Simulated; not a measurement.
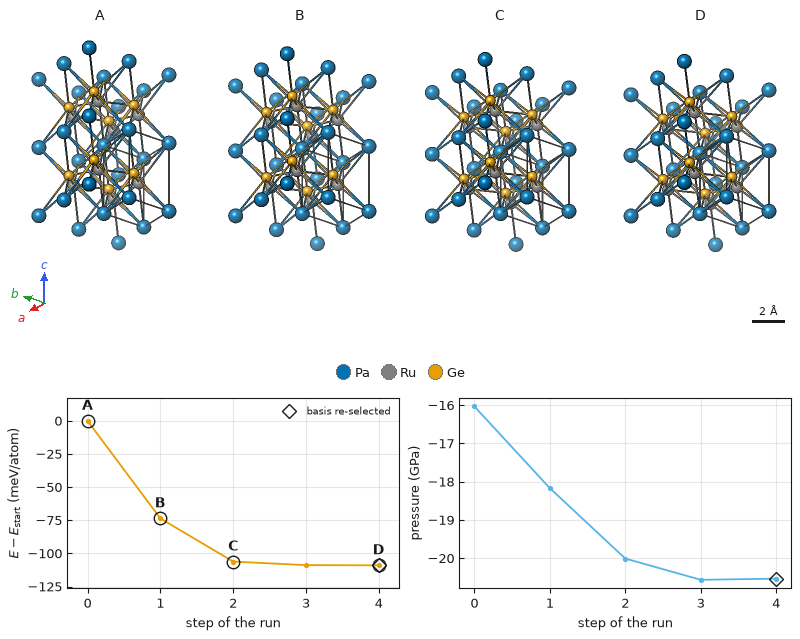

Frames of a relaxation of solid PaGeRu (built on the BaPtSb type) (coarse preliminary run), marked on the history of the run. A ball-and-stick model of the cell of the calculation, repeated 2 × 2 × 2 with one cell outlined, seen from a free direction.

The calculation used DFT PBEsol, scalar-relativistic, plane waves, PAW.

The input:
```yaml
crystal:
  lattice:
    - [4.2104968259, 0.0, 0.0]
    - [-2.1052484129, 3.6463972138, 0.0]
    - [0.0, 0.0, 4.5345240348]
  atoms:
    - { symbol: Pa, position: [0.0, 0.0, 0.0], spin: 0.47 }
    - { symbol: Ru, position: [0.6666666667, 0.3333333333, 0.5] }
    - { symbol: Ge, position: [0.3333333333, 0.6666666667, 0.5] }
basis:
  ecutwfc: 420
  ecutrho_ratio: 4
kpoints:
  mp_grid: { grid: [6, 6, 4] }
hamiltonian:
  xc: pbesol
scf:
  occupations: { method: gaussian, width: 0.05 }
  lower_state_search: "off"
output:
  forces: true
  stress: true
  eigenvalues: true
  populations: true
magnetization:
  spin_polarized: true
relax:
  f_tol: 0.04
  max_steps: 40
  cell: { stress_tol: 0.4, fix: [volume] }
checkpoint:
  read: start.run
  write: ck
  compress: false
  write_wavefunctions: false
  write_every: 100000
```

Run as
```bash
dft run input.yaml --threads 4 --pin off --max-ram 4096MiB --backend cpu --events-out ev --progress --plain --runs-dir out
```

**Describe the path.**

The atoms keep their places relative to the cell (all moves are under 0.005 Å). The drawn cell changes at constant volume: a = b 4.210 → 4.466 Å (+6.1 %), c 4.535 → 4.030 Å (−11.1 %). Some distances before and after: Ru2–Ge3 2.431 → 2.578 Å, Pa1–Ge3 3.324 → 3.273 Å, Pa1–Ru2 3.324 → 3.273 Å. The space group stays P-6m2 (No. 187). The energy falls by 109 meV per atom in 3 accepted moves (4 points after the start). All forces vanish by symmetry, so only the cell relaxes. The pressure goes from −16.03 to −20.53 GPa. The SCF was repeated once at an unchanged geometry on a basis and grid sized afresh for the cell, which shifted the energy by 0.2 meV per atom at most. The run took 34 s on 4 threads of Arm Neoverse N1, on a shared host, peak memory 0.54 GiB. From step 0 to 1: energy −73.6 meV per atom. From step 1 to 2: energy −32.6 meV per atom. From step 2 to 4: energy −2.8 meV per atom.

```
step  E − E(0), meV/atom  pressure, GPa                      note
   0                0.00         -16.03                          
   1              -73.59         -18.17                          
   2             -106.16         -20.01                          
   3             -108.82         -20.56                          
   4             -108.99         -20.53  same geometry, new basis
```
